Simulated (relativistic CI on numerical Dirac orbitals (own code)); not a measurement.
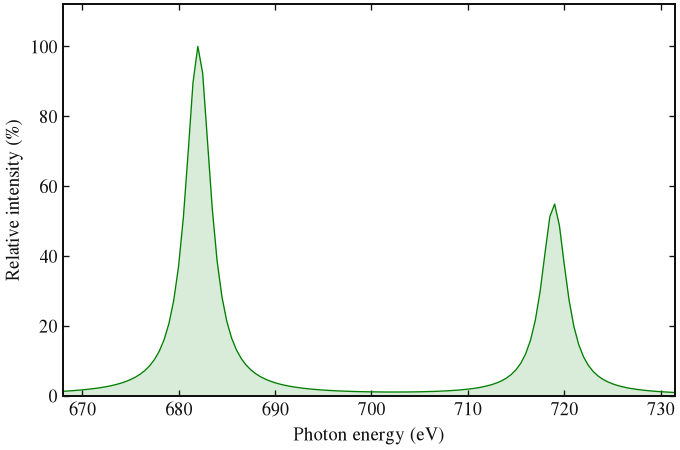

N₄,₅ X-ray absorption of Th V (Th⁴⁺), [Rn], in a field of C2v symmetry with B20 = 2,640, B22 = −930, B40 = −2,880, B42 = −180, B44 = 920, B60 = −2,740, B62 = 420, B64 = −630, B66 = 620 cm⁻¹ (Wybourne parameters). Multiplet model: relativistic Dirac–Coulomb–Breit theory, one configuration a step, Slater integrals scaled by 0.9, 80 K, Voigt broadening (Lorentzian 3 eV, Gaussian 0.5 eV full widths), computed with a radial Dirac CI code.

Question: Give the peaks, the centroid and the ground-state spin.

Answer: The main maxima lie at 682.0 eV (100) and 718.9 eV (55), heights in % of the largest; the centroid is at 695.1 eV. The lower edge holds 0.65 of the intensity (branching ratio, edges parted at 701 eV), and the core spin-orbit splitting of the orbitals is 37.9 eV. The ground state has S = 0.00.

Note: free-ion energies, so absolute edge positions are off by a few eV from solids.
